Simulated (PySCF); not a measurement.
## Geometry relaxation, with input and output: CH6BeOSi

System: CH6BeOSi.
Method: PBE0-D3(BJ)/def2-SVPD geometry optimisation, gas phase (PySCF 2.14.0).

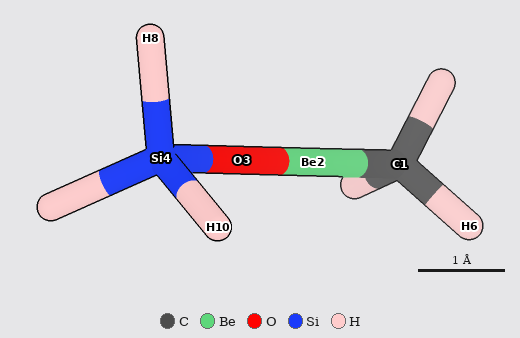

Figure 1. The structure as given in the input (stick view, seen at a tilt; atoms are numbered from 1 in the order of the input). Sticks mark near contacts.

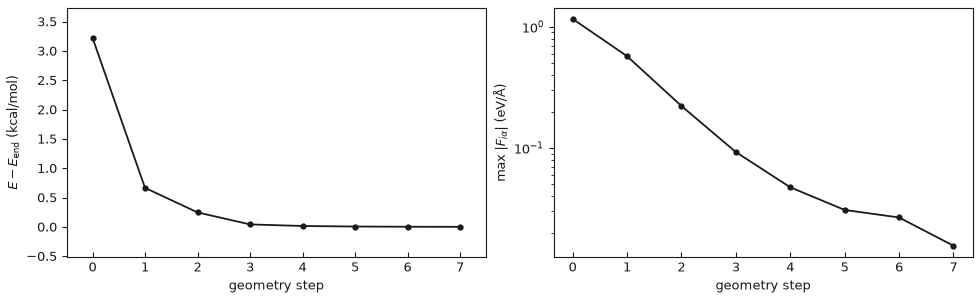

Figure 2. Progress of the relaxation, step by step (steps are counted from 0).

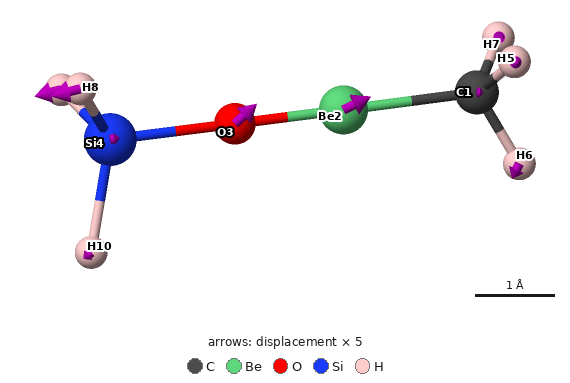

Figure 3. The starting structure with the displacements as pink arrows, magnified 5 times (ball-and-stick view, seen at a tilt). The two geometries are laid on each other by the best rigid fit. After 7 geometry steps the energy has fallen by 3.22 kcal/mol. The largest force component goes from 1.2 to 0.016 eV/Å. The largest moves after the best rigid fit, 0.079 Å, are those of Be2 and H8. By element the largest moves are H 0.079 Å, Be 0.079 Å, O 0.077 Å, Si 0.025 Å, C 0.018 Å. Among the contacts that change: C1–Be2 1.728 → 1.671 Å, O3–Si4 1.613 → 1.651 Å, Si4–H10 1.464 → 1.493 Å, C1–H5 1.088 → 1.103 Å. Among the angles that change: O3–Si4–H8 106.8° → 109.8°, H8–Si4–H9 112.1° → 109.1°, Be2–O3–Si4 179.9° → 177.8°. (Atoms are counted from 1 in the order of the input.)

The input and output of the run follow.

Input file
```
{"job": {"xc": "PBE0", "basis": "def2-SVPD", "d3": "d3bj", "grid": 2, "kind": "geom"}, "charge": 0, "multiplicity": 1}
C     -2.055465     0.833623    -0.862407
Be    -0.561131     0.230408    -0.239690
O      0.652087    -0.262392     0.270159
Si     2.043978    -0.828967     0.857419
H     -2.613688     1.438804    -0.151239
H     -1.943678     1.467469    -1.739610
H     -2.749759     0.053645    -1.167949
H      2.036384    -0.558532     2.296035
H      2.073419    -2.263556     0.567824
H      3.117852    -0.110502     0.169457
```

The first line tells a small driver script what to run in PySCF; the rest is the geometry in Å.

Launched with:
```bash
OMP_NUM_THREADS=1 python <driver script> task.json out
```

Log
```
step   0  E = -420.81143932  max force = 0.022635
step   1  E = -420.81551776  max force = 0.011146
step   2  E = -420.81618471  max force = 0.004325
step   3  E = -420.81651071  max force = 0.001800
step   4  E = -420.81655420  max force = 0.000922
step   5  E = -420.81656861  max force = 0.000600
step   6  E = -420.81657438  max force = 0.000519
step   7  E = -420.81657679  max force = 0.000303
optimisation converged
```

Trajectory as extended XYZ (Å, eV, eV/Å), 8 frames, from step=0 to step=7
```
10
Properties=species:S:1:pos:R:3:forces:R:3 step=0 energy=-11450.86252
C    -2.0555    0.8336   -0.8624    0.9254  -0.3731   0.3868
Be   -0.5611    0.2304   -0.2397   -1.1640   0.4674  -0.4825
O     0.6521   -0.2624    0.2702   -1.1629   0.4747  -0.4953
Si    2.0440   -0.8290    0.8574    0.3536  -0.1429   0.1470
H    -2.6137    1.4388   -0.1512   -0.1397   0.2782   0.4859
H    -1.9437    1.4675   -1.7396    0.2455   0.2872  -0.4287
H    -2.7498    0.0537   -1.1680   -0.2157  -0.5203  -0.1051
H     2.0364   -0.5585    2.2960    0.2637  -0.0193   0.5925
H     2.0734   -2.2636    0.5678    0.2712  -0.5878   0.0174
H     3.1178   -0.1105    0.1695    0.6229   0.1360  -0.1180
10
Properties=species:S:1:pos:R:3:forces:R:3 step=1 energy=-11450.97350
C    -1.9327    0.9430   -1.0219   -0.5732   0.0908  -0.0652
Be   -0.6932    0.2122   -0.2087    0.5701   0.0476  -0.1074
O     0.4880   -0.3242    0.3676    0.0159  -0.1230   0.1537
Si    1.9067   -0.9116    0.9848   -0.0365  -0.0123   0.0089
H    -2.5143    1.6124   -0.3633    0.0012  -0.0064   0.0021
H    -1.6437    1.5556   -1.8928    0.1519  -0.0630   0.0687
H    -2.6592    0.2039   -1.4042   -0.0046   0.0006   0.0060
H     1.9668   -0.6765    2.4599   -0.0364   0.0242  -0.0370
H     2.0086   -2.3822    0.7364   -0.0350   0.0347  -0.0231
H     3.0721   -0.2323    0.3405   -0.0533   0.0068  -0.0066
10
Properties=species:S:1:pos:R:3:forces:R:3 step=2 energy=-11450.99165
C    -1.9473    0.9440   -1.0213   -0.2224  -0.0769   0.1172
Be   -0.6623    0.2251   -0.2279    0.1626   0.1438  -0.1927
O     0.5088   -0.3193    0.3584   -0.0769  -0.0553   0.0709
Si    1.9128   -0.9167    0.9892    0.0077  -0.0037   0.0048
H    -2.5244    1.6116   -0.3571    0.0240  -0.0133  -0.0074
H    -1.6519    1.5547   -1.8896    0.0943  -0.0128   0.0047
H    -2.6701    0.1996   -1.4002    0.0264   0.0119   0.0084
H     1.9531   -0.6725    2.4616   -0.0089   0.0015  -0.0028
H     1.9999   -2.3854    0.7352   -0.0090   0.0024  -0.0015
H     3.0804   -0.2408    0.3501    0.0021   0.0022  -0.0017
10
Properties=species:S:1:pos:R:3:forces:R:3 step=3 energy=-11451.00052
C    -1.9579    0.9408   -1.0152    0.0121  -0.0716   0.0926
Be   -0.6297    0.2507   -0.2633   -0.0210   0.0685  -0.0809
O     0.5269   -0.3054    0.3377   -0.0667  -0.0067   0.0063
Si    1.9124   -0.9186    0.9901    0.0224   0.0093  -0.0052
H    -2.5263    1.6042   -0.3414    0.0129   0.0004  -0.0100
H    -1.6593    1.5512   -1.8829   -0.0076   0.0199  -0.0279
H    -2.6723    0.1872   -1.3877    0.0161   0.0096  -0.0049
H     1.9284   -0.6678    2.4610    0.0066  -0.0129   0.0129
H     1.9818   -2.3870    0.7341    0.0057  -0.0125   0.0125
H     3.0948   -0.2551    0.3660    0.0195  -0.0041   0.0046
10
Properties=species:S:1:pos:R:3:forces:R:3 step=4 energy=-11451.00170
C    -1.9599    0.9403   -1.0136    0.0474  -0.0209   0.0247
Be   -0.6193    0.2620   -0.2783   -0.0208   0.0210  -0.0214
O     0.5321   -0.2989    0.3284   -0.0167  -0.0050   0.0021
Si    1.9117   -0.9186    0.9899    0.0093   0.0065  -0.0037
H    -2.5251    1.6009   -0.3354    0.0000   0.0026  -0.0008
H    -1.6707    1.5532   -1.8839   -0.0257   0.0100  -0.0114
H    -2.6707    0.1823   -1.3824    0.0008  -0.0005  -0.0031
H     1.9205   -0.6691    2.4615    0.0013  -0.0073   0.0046
H     1.9761   -2.3882    0.7368    0.0007  -0.0046   0.0071
H     3.1044   -0.2636    0.3754    0.0038  -0.0018   0.0020
10
Properties=species:S:1:pos:R:3:forces:R:3 step=5 energy=-11451.00209
C    -1.9591    0.9409   -1.0138    0.0308   0.0126  -0.0179
Be   -0.6129    0.2687   -0.2871   -0.0011  -0.0038   0.0075
O     0.5356   -0.2953    0.3227    0.0064  -0.0039   0.0004
Si    1.9112   -0.9190    0.9901   -0.0016   0.0016  -0.0002
H    -2.5229    1.5985   -0.3316   -0.0051  -0.0010   0.0053
H    -1.6827    1.5568   -1.8866   -0.0178   0.0005   0.0014
H    -2.6680    0.1794   -1.3786   -0.0051  -0.0052   0.0029
H     1.9153   -0.6710    2.4623   -0.0017  -0.0015  -0.0004
H     1.9724   -2.3895    0.7396   -0.0019   0.0003   0.0015
H     3.1100   -0.2692    0.3815   -0.0030   0.0005  -0.0004
10
Properties=species:S:1:pos:R:3:forces:R:3 step=6 energy=-11451.00225
C    -1.9574    0.9422   -1.0148    0.0089   0.0203  -0.0267
Be   -0.6084    0.2725   -0.2922    0.0060  -0.0091   0.0129
O     0.5383   -0.2935    0.3193    0.0091  -0.0012  -0.0024
Si    1.9109   -0.9199    0.9907   -0.0049  -0.0015   0.0025
H    -2.5209    1.5967   -0.3291   -0.0036  -0.0038   0.0059
H    -1.6919    1.5603   -1.8895   -0.0056  -0.0034   0.0056
H    -2.6655    0.1778   -1.3757   -0.0036  -0.0048   0.0058
H     1.9114   -0.6724    2.4629   -0.0016   0.0011  -0.0017
H     1.9696   -2.3907    0.7415   -0.0016   0.0015  -0.0011
H     3.1128   -0.2728    0.3853   -0.0030   0.0008  -0.0008
10
Properties=species:S:1:pos:R:3:forces:R:3 step=7 energy=-11451.00231
C    -1.9558    0.9437   -1.0161   -0.0037   0.0122  -0.0156
Be   -0.6055    0.2745   -0.2950    0.0031  -0.0053   0.0079
O     0.5402   -0.2927    0.3172    0.0050   0.0010  -0.0046
Si    1.9105   -0.9208    0.9913   -0.0033  -0.0022   0.0033
H    -2.5191    1.5954   -0.3274   -0.0005  -0.0031   0.0033
H    -1.6972    1.5631   -1.8916    0.0019  -0.0027   0.0038
H    -2.6637    0.1771   -1.3736   -0.0004  -0.0023   0.0042
H     1.9083   -0.6731    2.4634   -0.0005   0.0013  -0.0009
H     1.9674   -2.3918    0.7425   -0.0006   0.0008  -0.0013
H     3.1139   -0.2752    0.3877   -0.0009   0.0002  -0.0001
```

Summary

```json
{"quantity": "outcome", "value": "converged"}
{"quantity": "total energy", "value": "−420.816577 hartree"}
{"quantity": "dipole moment", "value": "0.15 D"}
{"quantity": "point group", "value": "C1"}
{"quantity": "hardware", "value": "1 CPU thread, shared host"}
{"quantity": "wall time", "value": "76 s"}
{"quantity": "peak memory", "value": "0.57 GiB"}
```

Hardware used: one thread of Arm Neoverse N1. The machine was shared with other jobs.
